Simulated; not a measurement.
**Mn3Cu: magnetic order and moments**

Aim, for Mn3Cu: see how the held total moment moves the results.

Computed with an electronic-structure code (DFT PBE, scalar-relativistic, plane waves, PAW, unless a step's input says otherwise).

3 further runs of the same task are left out: 1 that didn't finish, 2 set aside as unsound or not needed. Runs told in other sessions of the task aren't counted.

## Step 1: The starting structure

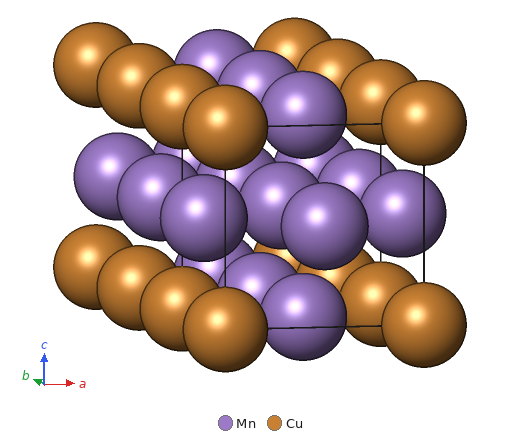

The starting structure, seen slightly off an axis (manganese light purple, copper orange). 1×3×1 cells are drawn. Atoms on the faces are drawn again on the opposite ones.

Structure file:

```cif
data_structure
_symmetry_space_group_name_H-M 'Pm-3m'
_symmetry_Int_Tables_number 221
_cell_length_a 3.5343
_cell_length_b 3.5343
_cell_length_c 3.5343
_cell_angle_alpha 90.000
_cell_angle_beta 90.000
_cell_angle_gamma 90.000
_cell_volume 44.15
loop_
_atom_site_label
_atom_site_type_symbol
_atom_site_symmetry_multiplicity
_atom_site_Wyckoff_symbol
_atom_site_fract_x
_atom_site_fract_y
_atom_site_fract_z
_atom_site_occupancy
Mn1 Mn 3 c 0.00000 0.50000 0.50000 1
Cu1 Cu 1 a 0.00000 0.00000 0.00000 1
```

It is the result of an earlier relaxation at this level (volume 11.04 Å³/atom; gap on the mesh: none (metal), site moments up to 0.6 μB).

This is a hypothetical structure, made by putting the elements on a prototype's sites.

## Step 2: Held total moment set to 0 μB

File input.yaml:

```yaml
crystal:
  lattice:
    - [3.5343305873, 0.0, 0.0]
    - [0.0, 3.5343305873, 0.0]
    - [0.0, 0.0, 3.5343305873]
  atoms:
    - { symbol: Mn, position: [0.0, 0.5, 0.5] }
    - { symbol: Mn, position: [0.5, 0.0, 0.5] }
    - { symbol: Mn, position: [0.5, 0.5, 0.0] }
    - { symbol: Cu, position: [0.0, 0.0, 0.0] }
basis:
  ecutwfc: 420
kpoints:
  mp_grid: { grid: [12, 12, 12] }
hamiltonian:
  xc: pbe
scf:
  occupations: { method: gaussian, width: 0.1 }
  lower_state_search: "off"
output:
  forces: true
  stress: true
  eigenvalues: true
magnetization:
  spin_polarized: true
  initial_magnetization: 0.0
  spin_locking: { lock_magnetization: hard }
```

Launch:

```sh
dft run input.yaml --threads 1 --pin off --max-ram 2560MiB --backend cpu --events-out ev --progress --plain --runs-dir out
```

What it wrote (excerpt; [...] marks lines left out):

```text
Warning: output.stress: scf.convergence.dr2_threshold = 1e-7 eV (the SCF's general default) is looser than the 4e-10 eV advised for a printed stress (1e-10 eV for each atom of the cell: 4). What an SCF threshold leaves in a stress goes as its square root, and in the free energy as the [...]
Warning: RAYON_NUM_THREADS=1 ignored (pool sized by the plan → 1); use --threads N
[...]
Pseudopotentials: kind: paw
Pseudopotential: Mn, paw, valence charge 15, recommended cutoff 420 eV (normal), Mn.paw
Pseudopotential: Cu, paw, valence charge 19, recommended cutoff 420 eV (normal), Cu.paw
Functional definition: PBE
[...]
Crystal: 4 atoms, lattice volume = 44.149 Å³
Basis set: ecut = 420 eV, 847 PW (Γ), exchange–correlation on 48×48×48 points (8 copies of the dense FFT grid, shifted against one another)
Bands: 39, of which v1, the nominal top of the filled ones, is band 32 counted from 1 (31 counted from 0)
Symmetry: 48 space group operations
Space group: Pm-3m (ITA 221), of the structure as read, at distance tolerance 3.5e-5 Å
k-points: 84 of 1728
[...]
SCF iter   1: F=—  HF=-18354.271264 eV  |F-HF|=—  |Δ(HF+E_count)|=         —  Δρ=7.14e-1 (↑7.14e-1 ↓7.14e-1)  dr2=8.38e2  dr2_m=0.00e0  M=0.000 μB ∫|m|=0.000 μB  β_m=0.30  ethr=3.10e-3  ⟨swp⟩=3.7  Hψ=9804  notcnv=0
[...]
spin=Collinear: Kerker preconditioning applied to the charge; magnetization (m = ρ↑ − ρ↓) channel mixes plain (no charge-response kernel on spin).
[...]
SCF iter  14: F=-18320.605920 eV  HF=-18320.605920 eV  |F-HF|=6.45e-9  |Δ(HF+E_count)|=   5.91e-8  Δρ=2.59e-6 (↑2.59e-6 ↓2.59e-6)  dr2=1.23e-8  dr2_m=0.00e0  M=0.000 μB ∫|m|=0.000 μB  ethr=1.56e-10  ⟨swp⟩=6.6  Hψ=13663  notcnv=0
[...]
SCF converged after 14 iterations
Stability checked in part: among states of this total moment the steps that led to this state did not find it unstable. No probe was made; neither looks for a lower state of another moment (fixed_total_moment; see scf.lower_state_search)
Magnetization: 0.0000 μB (32.0000 up, 32.0000 down)
Absolute magnetization: 0.0000 μB (∫|ρ↑−ρ↓|)
Spin contamination: 0.0000 ħ² per cell (⟨S²⟩ above its minimum at these occupations)
Per-site moments (μB) at R_I (Å): [(0.0, 1.030899014159381), (0.0, 1.030899014159381), (0.0, 1.030899014159381), (0.0, 1.030899014159381)]
Free energy (F): -18320.605920 eV
[...]
E sigma→0 (E₀):  -18320.590084 eV
Entropy (-TS):   -0.031672 eV (-7.918 meV/atom)
Fermi energy:    19.606534 (↑ 19.606534, ↓ 19.606534) eV
[...]
--- Forces (eV/Å), atoms counted from 1 ---
  atom   1  Mn     0.00000000     0.00000000     0.00000000
  atom   2  Mn    -0.00000000    -0.00000000     0.00000000
  atom   3  Mn    -0.00000000    -0.00000000    -0.00000000
  atom   4  Cu    -0.00000000     0.00000000    -0.00000000
[...]
--- Stress (GPa, compression-positive) ---
       -1.848524      -0.000000       0.000000
       -0.000000      -1.848524       0.000000
        0.000000       0.000000      -1.848524
  P = ⅓ Tr σ = -1.8485 GPa (-18.485 kbar)
--- Band table (eV; the first three rows and the last of 168) ---
[...]
```

Run time: 14 s. Hardware: 1 thread of Intel Xeon Platinum 8175M at 2.50GHz (Skylake/Cascade Lake), shared host; peak memory 0.51 GiB.

Result: -4580.1475 eV/atom at zero smearing, pressure -1.85 GPa and no gap on the mesh. The log warns that no starting moments were given.

## Step 3: Held total moment set to 1.88 μB

input.yaml: that of step 2 with these lines changed.

```diff
@@ -25,3 +25,3 @@
   spin_polarized: true
-  initial_magnetization: 0.0
+  initial_magnetization: 1.88
   spin_locking: { lock_magnetization: hard }
```

Launch:

```sh
dft run input.yaml --threads 1 --pin off --max-ram 2560MiB --backend cpu --events-out ev --progress --plain --runs-dir out
```

What it wrote (excerpt; [...] marks lines left out):

```text
[...]
SCF converged after 17 iterations
Stability checked in part: among states of this total moment the steps that led to this state did not find it unstable. No probe was made; neither looks for a lower state of another moment (fixed_total_moment; see scf.lower_state_search)
an eigenvalue changed by more than its tolerance at an iteration that met the thresholds in force, so the SCF went on 2 times, its first undamped step at iteration 15: the last check found none over its tolerance
Magnetization: 1.8800 μB (32.9400 up, 31.0600 down)
Absolute magnetization: 1.9792 μB (∫|ρ↑−ρ↓|, with the PAW one-centre terms)
Spin contamination: 0.0357 ħ² per cell (⟨S²⟩ above its minimum at these occupations)
Per-site moments (μB) at R_I (Å): [(0.6282913812696566, 1.030899014159381), (0.628291381269655, 1.030899014159381), (0.6282913812696567, 1.030899014159381), (-0.020848827808967404, 1.030899014159381)]
Free energy (F): -18320.643773 eV
[...]
E sigma→0 (E₀):  -18320.629816 eV
Entropy (-TS):   -0.027912 eV (-6.978 meV/atom)
Fermi energy:    19.542163 (↑ 19.552727, ↓ 19.531599) eV
[...]
--- Forces (eV/Å), atoms counted from 1 ---
  atom   1  Mn     0.00000000    -0.00000000    -0.00000000
  atom   2  Mn     0.00000000    -0.00000000     0.00000000
  atom   3  Mn    -0.00000000    -0.00000000    -0.00000000
  atom   4  Cu    -0.00000000     0.00000000    -0.00000000
[...]
--- Stress (GPa, compression-positive) ---
        0.216591       0.000000       0.000000
       -0.000000       0.216591       0.000000
        0.000000       0.000000       0.216591
  P = ⅓ Tr σ = 0.2166 GPa (2.166 kbar)
--- Band table (eV; the first three rows and the last of 168) ---
[...]
```

It took 35 s on 1 thread of Intel Xeon Platinum 8175M at 2.50GHz (Skylake/Cascade Lake), shared host; peak memory 0.54 GiB.

This run gives -4580.1575 eV/atom at zero smearing, pressure 0.22 GPa and no gap on the mesh. Site moments in spheres: Mn +0.63 (×3) μB; cell moment 1.88 μB.

## Step 4: Held total moment set to 3.75 μB

input.yaml: that of step 3 with these lines changed.

```diff
@@ -25,3 +25,3 @@
   spin_polarized: true
-  initial_magnetization: 1.88
+  initial_magnetization: 3.75
   spin_locking: { lock_magnetization: hard }
```

Launch:

```sh
dft run input.yaml --threads 1 --pin off --max-ram 2560MiB --backend cpu --events-out ev --progress --plain --runs-dir out
```

What it wrote (excerpt; [...] marks lines left out):

```text
Warning: output.stress: scf.convergence.dr2_threshold = 1e-7 eV (the SCF's general default) is looser than the 4e-10 eV advised for a printed stress (1e-10 eV for each atom of the cell: 4). What an SCF threshold leaves in a stress goes as its square root, and in the free energy as the [...]
Warning: RAYON_NUM_THREADS=1 ignored (pool sized by the plan → 1); use --threads N
[...]
[... 4 set-up lines as earlier in the session ...]
[...]
Crystal: 4 atoms, lattice volume = 44.149 Å³
Basis set: ecut = 420 eV, 847 PW (Γ), exchange–correlation on 48×48×48 points (8 copies of the dense FFT grid, shifted against one another)
Bands: 41, of which v1, the nominal top of the filled ones, is band 32 counted from 1 (31 counted from 0)
[... 2 set-up lines as earlier in the session ...]
[...]
Magnetization: 3.7500 μB (33.8750 up, 30.1250 down)
Absolute magnetization: 3.9025 μB (∫|ρ↑−ρ↓|, with the PAW one-centre terms)
Spin contamination: 0.0602 ħ² per cell (⟨S²⟩ above its minimum at these occupations)
Per-site moments (μB) at R_I (Å): [(1.215680968647769, 1.030899014159381), (1.2156809686477696, 1.030899014159381), (1.2156809686477694, 1.030899014159381), (0.04497554687534311, 1.030899014159381)]
Free energy (F): -18320.513066 eV
[...]
E sigma→0 (E₀):  -18320.491332 eV
Entropy (-TS):   -0.043468 eV (-10.867 meV/atom)
Fermi energy:    19.368246 (↑ 19.486285, ↓ 19.250207) eV
[...]
--- Forces (eV/Å), atoms counted from 1 ---
  atom   1  Mn     0.00000000    -0.00000000    -0.00000000
  atom   2  Mn     0.00000000    -0.00000000     0.00000000
  atom   3  Mn     0.00000000    -0.00000000     0.00000000
  atom   4  Cu    -0.00000000     0.00000000    -0.00000000
[...]
--- Stress (GPa, compression-positive) ---
        5.463981      -0.000000       0.000000
        0.000000       5.463981       0.000000
        0.000000       0.000000       5.463981
  P = ⅓ Tr σ = 5.4640 GPa (54.640 kbar)
--- Band table (eV; the first three rows and the last of 168) ---
[...]
```

Run time: 31 s. Hardware: 1 thread of Intel Xeon Platinum 8175M at 2.50GHz (Skylake/Cascade Lake), shared host; peak memory 0.55 GiB.

Result: -4580.1228 eV/atom at zero smearing, pressure 5.46 GPa and no gap on the mesh. Site moments in spheres: Mn +1.22 (×3) μB; cell moment 3.75 μB.

## Step 5: Held total moment: 5.62 μB

input.yaml: that of step 4 with these lines changed.

```diff
@@ -25,3 +25,3 @@
   spin_polarized: true
-  initial_magnetization: 3.75
+  initial_magnetization: 5.62
   spin_locking: { lock_magnetization: hard }
```

Launch:

```sh
dft run input.yaml --threads 1 --pin off --max-ram 2560MiB --backend cpu --events-out ev --progress --plain --runs-dir out
```

What it wrote (excerpt; [...] marks lines left out):

```text
Warning: output.stress: scf.convergence.dr2_threshold = 1e-7 eV (the SCF's general default) is looser than the 4e-10 eV advised for a printed stress (1e-10 eV for each atom of the cell: 4). What an SCF threshold leaves in a stress goes as its square root, and in the free energy as the [...]
Warning: RAYON_NUM_THREADS=1 ignored (pool sized by the plan → 1); use --threads N
[...]
[... 4 set-up lines as earlier in the session ...]
[...]
Crystal: 4 atoms, lattice volume = 44.149 Å³
Basis set: ecut = 420 eV, 847 PW (Γ), exchange–correlation on 48×48×48 points (8 copies of the dense FFT grid, shifted against one another)
Bands: 42, of which v1, the nominal top of the filled ones, is band 32 counted from 1 (31 counted from 0)
[... 2 set-up lines as earlier in the session ...]
[...]
Magnetization: 5.6200 μB (34.8100 up, 29.1900 down)
Absolute magnetization: 5.8147 μB (∫|ρ↑−ρ↓|, with the PAW one-centre terms)
Spin contamination: 0.0806 ħ² per cell (⟨S²⟩ above its minimum at these occupations)
Per-site moments (μB) at R_I (Å): [(1.7900497700470988, 1.030899014159381), (1.790049770047098, 1.030899014159381), (1.7900497700470979, 1.030899014159381), (0.11952337476244775, 1.030899014159381)]
Free energy (F): -18320.252099 eV
[...]
E sigma→0 (E₀):  -18320.232310 eV
Entropy (-TS):   -0.039578 eV (-9.894 meV/atom)
Fermi energy:    19.374196 (↑ 19.524741, ↓ 19.223650) eV
[...]
--- Forces (eV/Å), atoms counted from 1 ---
  atom   1  Mn     0.00000000     0.00000000     0.00000000
  atom   2  Mn    -0.00000000    -0.00000000     0.00000000
  atom   3  Mn    -0.00000000    -0.00000000     0.00000000
  atom   4  Cu    -0.00000000     0.00000000     0.00000000
[...]
--- Stress (GPa, compression-positive) ---
       13.676152       0.000000       0.000000
        0.000000      13.676152       0.000000
       -0.000000       0.000000      13.676152
  P = ⅓ Tr σ = 13.6762 GPa (136.762 kbar)
--- Band table (eV; the first three rows and the last of 168) ---
[...]
```

Wall time 32 s (1 thread of Intel Xeon Platinum 8175M at 2.50GHz (Skylake/Cascade Lake), shared host); peak memory 0.55 GiB.

This run gives -4580.0581 eV/atom at zero smearing, pressure 13.68 GPa and no gap on the mesh. Site moments in spheres: Mn +1.79 (×3), Cu +0.12 μB; cell moment 5.62 μB.

[end of part 1 of 2]
